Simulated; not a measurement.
# GeH₄O₂···H₂O: what the fields show

Input

```
crystal:
  periodic: [false, false, false]
  atoms:
    - {symbol: Ge, position_ang: [-1.063519, -0.481427, -0.688295]}
    - {symbol: O, position_ang: [2.122862, -0.953502, 0.473827]}
    - {symbol: H, position_ang: [-0.126857, -0.174681, -1.858153]}
    - {symbol: H, position_ang: [-1.078104, -1.954128, -0.274418]}
    - {symbol: H, position_ang: [-2.470740, 0.089653, -0.919674]}
    - {symbol: H, position_ang: [1.414563, -0.396380, 0.825615]}
    - {symbol: O, position_ang: [-0.407245, 0.343188, 0.800364]}
    - {symbol: O, position_ang: [-0.287713, 1.729984, 0.439891]}
    - {symbol: H, position_ang: [2.759901, -0.340189, 0.102454]}
    - {symbol: H, position_ang: [-0.863351, 2.137685, 1.098590]}
basis:
  gaussian: {orbitals: def2-TZVPP}
hamiltonian: {xc: pbe0, dispersion: d4}
output: {orbitals: {seedname: orbitals}}
```

Run with:

```sh
dft run in.yaml --threads 4 --pin off --events-out ev --progress --plain --max-ram 9574MiB
```

The product side of a reaction path; geometry: PBE0-D4/def2-TZVP.

Computed with RKS PBE0-D4/def2-TZVPP.

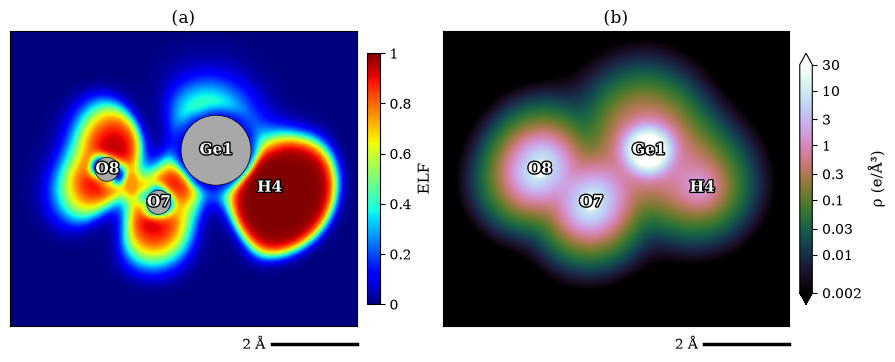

Figure 1. (a) ELF; (b) electron density on the plane of atoms Ge1, O7 and O8. Grey discs cover the atomic cores in the ELF map.

Q: Interpret the plot.

A: The section cuts through Ge, H and O sites. O–O (1.44 Å): ρ is about 2 e/Å³ halfway; the ELF peaks at about 0.75 between the atoms. Ge–O (1.82 Å): ρ at the midpoint is about 0.93 e/Å³; the ELF peaks at about 0.85 in the valence shell of O, 0.6 Å from its nucleus, and is about 0.40 at the midpoint. Ge–H (1.53 Å): the density is about 1.1 e/Å³ at the midpoint; the ELF climbs to about 1 towards the hydrogen. The ELF also peaks beside O7 and O8, away from the bonds: lone-pair regions.

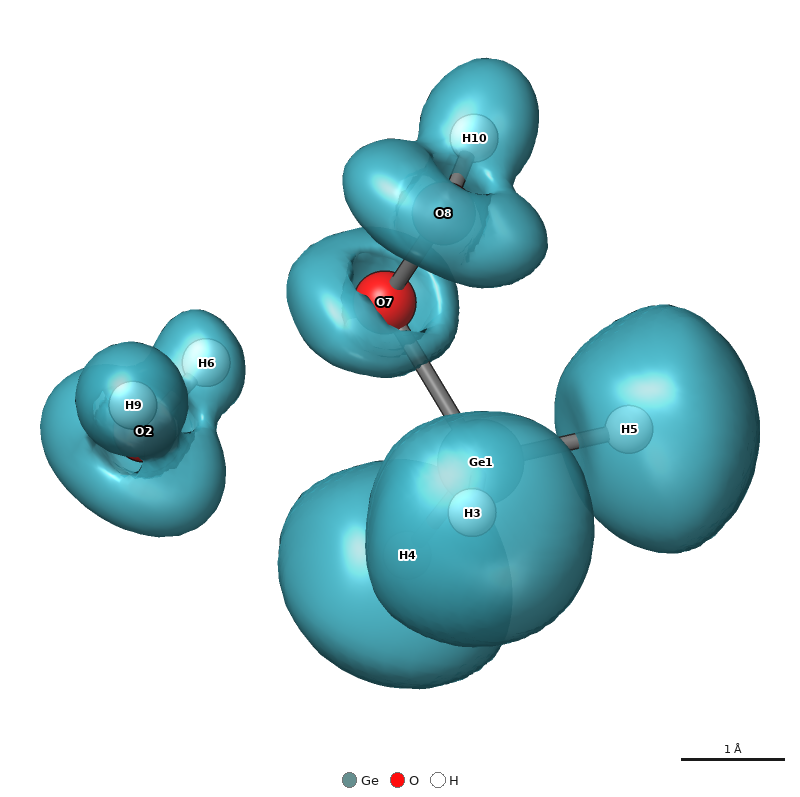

Figure 2. Isosurface of the ELF at 0.8 (cyan), seen at a tilt. Core shells and regions of very low density are left out.

Q: What do the ELF domains correspond to?

A: At this value the surface marks out three regions around hydrogen nuclei, one region wrapped around O (its valence shell) and two joined regions spread over several atoms (H, O), in which their bonds and any lone pairs are merged.


O7···H6 (1.97 Å): the ELF dips to about 0.10 between them (by its geometry a hydrogen bond between the two molecules, with no shared pair).

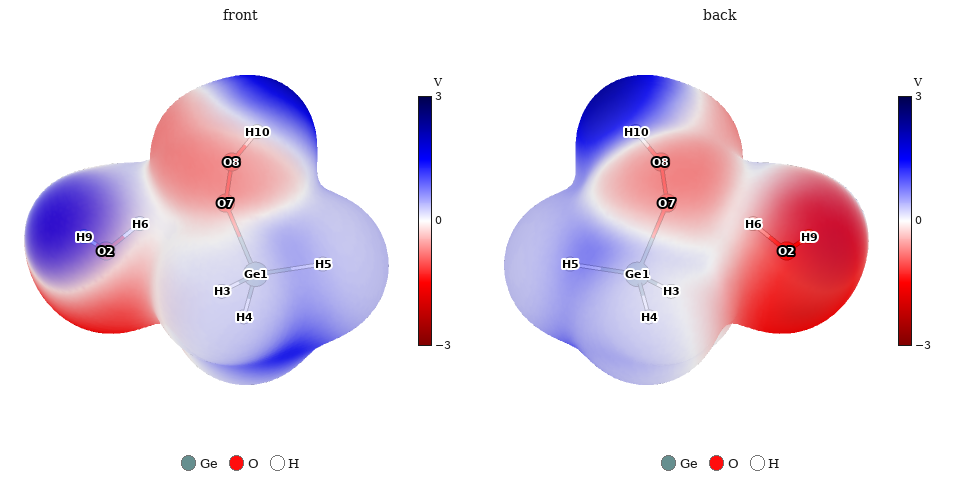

Figure 3. The electrostatic potential painted on the density surface at 0.001 e/bohr³, seen from the front and from behind; red is negative and blue positive.

Q: Where is the surface potential most negative and most positive?

A: The most negative region (about −1.8 V) lies over O2, the most positive (about +2.2 V) over H10. O2 is a likely acceptor of a hydrogen bond.

Timing: the PBE0-D4/def2-TZVPP run behind this (10 atoms in its input) needed 2.3 s (wall time) on 4 threads of Arm Neoverse V2. The host was shared, and the program was a development build.
